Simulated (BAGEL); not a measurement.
# NEVPT2(14,8)/6-31G(d) (density fitting with cc-pvqz-jkfit, spherical functions) run of F2 (fluorine)

What is the vertical ionisation energy of F2 (fluorine) at NEVPT2(14,8)/6-31G* (density fitting with cc-pvqz-jkfit, spherical functions)? 

The calculation is run with BAGEL 1.2.2.

2 further runs of the same task are left out: 2 set aside as unsound or not needed.

### Step 1. The molecule

F2: 2 atoms, total charge 0, spin state singlet. As SMILES, `FF`. Geometry: relaxed at PBE0-D4/def2-TZVP.

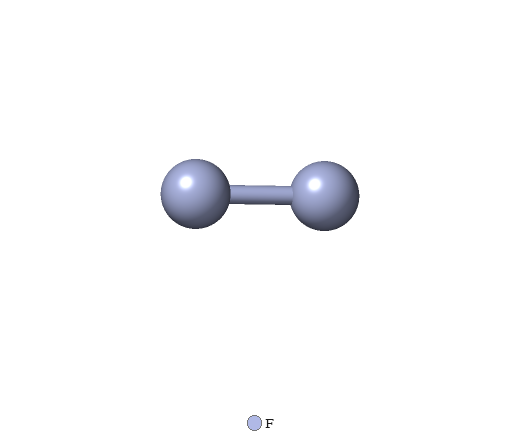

Viewed from a chosen angle; fluorine light blue.

### Step 2. A single-point energy at NEVPT2(14,8)/6-31G(d) (density fitting with cc-pvqz-jkfit, spherical functions)

input.json reads:

```json
{ "bagel" : [

{
  "title" : "molecule",
  "basis" : "6-31gs.json",
  "df_basis" : "cc-pvqz-jkfit",
  "angstrom" : true,
  "geometry" : [
    { "atom" : "F", "xyz" : [      -0.583900,       0.212400,      -0.295000 ] },
    { "atom" : "F", "xyz" : [       0.583900,      -0.212400,       0.295000 ] }
  ]
},

{
  "title" : "hf",
  "charge" : 0
},

{
  "title" : "casscf",
  "nstate" : 1,
  "nact" : 8,
  "nclosed" : 2,
  "charge" : 0,
  "maxiter" : 200,
  "natocc" : true
},

{
  "title" : "nevpt2",
  "nstate" : 1,
  "nact" : 8,
  "nclosed" : 2,
  "charge" : 0,
  "maxiter" : 200,
  "natocc" : true,
  "ncore" : 2
},

{
  "title" : "print",
  "file" : "orbitals.molden",
  "orbitals" : true
}

]}
```

The basis set 6-31G* is read from a file made from the Basis Set Exchange's data (not shown).

Run with:

```sh
BAGEL_NUM_THREADS=1 BAGEL input.json > input.out
```

The log of the run:

```text
* using 1 threads per process

  ===============================================================
  ===============================================================

  *** Geometry ***

  { "atom" : "F", "xyz" : [     -1.103411,      0.401378,     -0.557469 ] },
  { "atom" : "F", "xyz" : [      1.103411,     -0.401378,      0.557469 ] },

  Number of auxiliary basis functions:      212

  Since a DF basis is specified, we compute 2- and 3-index integrals:
    o Being stored without compression. Storage requirement is 0.001 GB

  Number of basis functions:       28
  Number of electrons      :       18

    * METHOD: MOLECULE                             0.02

  *** RHF ***

  === Nuclear Repulsion ===
    31.1594507482

      * DIIS with orbital gradients will be used.

  === RHF iteration (6-31gs.json) ===
      0       -198.65272432          0.01890234           0.00
      1       -198.67151339          0.00397436           0.00
      2       -198.67265555          0.00090662           0.00
      3       -198.67272376          0.00021197           0.00
      4       -198.67272762          0.00002256           0.00
      5       -198.67272767          0.00000140           0.00
      6       -198.67272767          0.00000025           0.00
      7       -198.67272767          0.00000001           0.00
      8       -198.67272767          0.00000000           0.00
    * SCF iteration converged.

    * Permanent dipole moment:
           (    0.000000,     0.000000,     0.000000) a.u.

    * METHOD: HF                                   0.04

  ---------------------------
      CASSCF calculation
  ---------------------------

    * nstate   :      1
    * nclosed  :      2
    * nact     :      8
    * nvirt    :     18
  === CASSCF iteration (6-31gs.json) ===

    * Using the second-order algorithm

      0  0      -198.73293069     1.22e-02      0.01

      1  0      -198.74548604     8.81e-04      0.02

      2  0      -198.74550378     6.29e-05      0.02

      3  0      -198.74550384     4.87e-06      0.02

      4  0      -198.74550384     4.08e-07      0.02

      5  0      -198.74550384     3.73e-08      0.02

      6  0      -198.74550384     3.83e-09      0.02

    * Second-order optimization converged. *

     guess   0:   closed 1111111.             open ........

  === FCI iteration ===

      0  0      -198.67021184     4.06e-02      0.00
      1  0      -198.74247378     8.39e-03      0.00
      2  0      -198.74531736     1.96e-03      0.00
      3  0      -198.74550257     2.17e-04      0.00
      4  0      -198.74550383     1.93e-05      0.00
      5  0      -198.74550384     3.13e-06      0.00
      6  0      -198.74550384     5.84e-07      0.00
      7  0 *    -198.74550384     2.17e-14      0.00

     * ci vector, state   0, <S^2> = 0.0000
       2222222.    -0.9709943281
       222222.2     0.2335272504

    * METHOD: CASSCF                               0.15

    * freezing 2 orbitals

  === DF-NEVPT2 calculation ===

    * 3-index integral transformation done
    * assembly done

      NEVPT2 correlation energy:   -0.2526127479      0.01

          (+0)      0.0000000000
          (+0)'     0.0000000000
          (+1)      0.0000000000
          (+1)'     0.0000000000
          (+2)      0.0000000000
          (-1)      0.0000000000
          (-1)'    -0.0734772524
          (-2)     -0.1791354955

      NEVPT2 total energy:       -198.9981165862

    * METHOD: NEVPT2                               5.09

    * METHOD: PRINT                                0.00

  ===============================================================
```

Run time: 5.7 s. Hardware: 1 thread of Arm Neoverse V2, shared host; peak memory 0.45 GiB.

### Step 3. The doublet cation, same level

nevpt2.json reads:

```json
{ "bagel": [

{
  "title": "molecule",
  "basis": "6-31gs.json",
  "df_basis": "cc-pvqz-jkfit",
  "angstrom": true,
  "geometry": [
    { "atom": "F", "xyz": [      -0.583900,       0.212400,      -0.295000 ] },
    { "atom": "F", "xyz": [       0.583900,      -0.212400,       0.295000 ] }
  ]
},

{
  "title": "hf",
  "charge": 2
},

{
  "title": "casscf",
  "nstate": 1,
  "nact": 8,
  "nclosed": 2,
  "charge": 1,
  "nspin": 1,
  "maxiter": 200,
  "natocc": true
},

{
  "title": "nevpt2",
  "nstate": 1,
  "nact": 8,
  "nclosed": 2,
  "charge": 1,
  "nspin": 1,
  "maxiter": 200,
  "natocc": true,
  "ncore": 2
},

{
  "title": "print",
  "file": "orbitals.molden",
  "orbitals": true
}

]}
```

The basis set 6-31G* is read from a file made from the Basis Set Exchange's data (not shown).

Run with:

```sh
BAGEL_NUM_THREADS=1 BAGEL nevpt2.json > nevpt2.out
```

The log of the run:

```text
* using 1 threads per process

  ===============================================================
  ===============================================================

  *** Geometry ***

  { "atom" : "F", "xyz" : [     -1.103411,      0.401378,     -0.557469 ] },
  { "atom" : "F", "xyz" : [      1.103411,     -0.401378,      0.557469 ] },

  Number of auxiliary basis functions:      212

  Since a DF basis is specified, we compute 2- and 3-index integrals:
    o Being stored without compression. Storage requirement is 0.001 GB

  Number of basis functions:       28
  Number of electrons      :       18

    * METHOD: MOLECULE                             0.02

  *** RHF ***

  === Nuclear Repulsion ===
    31.1594507482

      * DIIS with orbital gradients will be used.

  === RHF iteration (6-31gs.json) ===
      0       -196.74973418          0.04765100           0.00
      1       -196.88684278          0.00923685           0.00
      2       -196.89307040          0.00121995           0.00
      3       -196.89323613          0.00021131           0.00
      4       -196.89324054          0.00001464           0.00
      5       -196.89324056          0.00000150           0.00
      6       -196.89324056          0.00000017           0.00
      7       -196.89324056          0.00000004           0.00
      8       -196.89324056          0.00000000           0.00
    * SCF iteration converged.

    * Permanent dipole moment:
           (    0.000000,    -0.000000,     0.000000) a.u.

    * METHOD: HF                                   0.04

  ---------------------------
      CASSCF calculation
  ---------------------------

    * nstate   :      1
    * nclosed  :      2
    * nact     :      8
    * nvirt    :     18
  === CASSCF iteration (6-31gs.json) ===

    * Using the second-order algorithm

      0  0      -198.17332796     6.95e-02      0.01

      1  0      -198.22246678     2.24e-03      0.02

      2  0      -198.22259703     1.17e-04      0.02

      3  0      -198.22259727     8.74e-06      0.02

      4  0      -198.22259728     7.67e-07      0.02

      5  0      -198.22259728     7.04e-08      0.02

      6  0      -198.22259728     6.49e-09      0.02

    * Second-order optimization converged. *

     guess   0:   closed 111111..             open ......1.

  === FCI iteration ===

      0  0      -198.07136043     3.24e-02      0.00
      1  0      -198.21628734     6.71e-03      0.00
      2  0      -198.22201992     1.90e-03      0.00
      3  0      -198.22252885     6.38e-04      0.00
      4  0      -198.22259422     1.47e-04      0.00
      5  0      -198.22259695     4.80e-05      0.00
      6  0      -198.22259727     6.95e-06      0.00
      7  0      -198.22259728     1.40e-06      0.00
      8  0      -198.22259728     3.42e-07      0.00
      9  0      -198.22259728     4.82e-08      0.00
     10  0      -198.22259728     9.61e-09      0.00
     11  0      -198.22259728     3.22e-09      0.00
     12  0      -198.22259728     3.33e-10      0.00
     13  0      -198.22259728     1.23e-10      0.00
     14  0 *    -198.22259728     9.14e-12      0.00

     * ci vector, state   0, <S^2> = 0.7500
       222222a.    -0.9500264549
       2222ab2a     0.1979642953
       22222.a2    -0.1642012403
       2222aa2b     0.1539095245

    * METHOD: CASSCF                               0.16

    * freezing 2 orbitals

  === DF-NEVPT2 calculation ===

    * 3-index integral transformation done
    * assembly done

      NEVPT2 correlation energy:   -0.2257356392      0.01

          (+0)      0.0000000000
          (+0)'     0.0000000000
          (+1)      0.0000000000
          (+1)'     0.0000000000
          (+2)      0.0000000000
          (-1)      0.0000000000
          (-1)'    -0.0935158939
          (-2)     -0.1322197454

      NEVPT2 total energy:       -198.4483329151

    * METHOD: NEVPT2                               5.40

    * METHOD: PRINT                                0.00

  ===============================================================
```

Run time: 6 s. Hardware: 1 thread of Arm Neoverse V2, shared host; peak memory 0.46 GiB.

### Step 4. Results

At NEVPT2(14,8)/6-31G* (density fitting with cc-pvqz-jkfit, spherical functions), 2 core orbitals frozen:

| quantity | value |
| --- | --- |
| singlet F2: total energy | -198.99812 Eh |
| doublet cation: total energy | -198.44833 Eh |
| vertical ionisation energy (to the doublet cation) | 14.960 eV |

Removing an electron at fixed nuclei costs 14.96 eV (1443 kJ/mol).
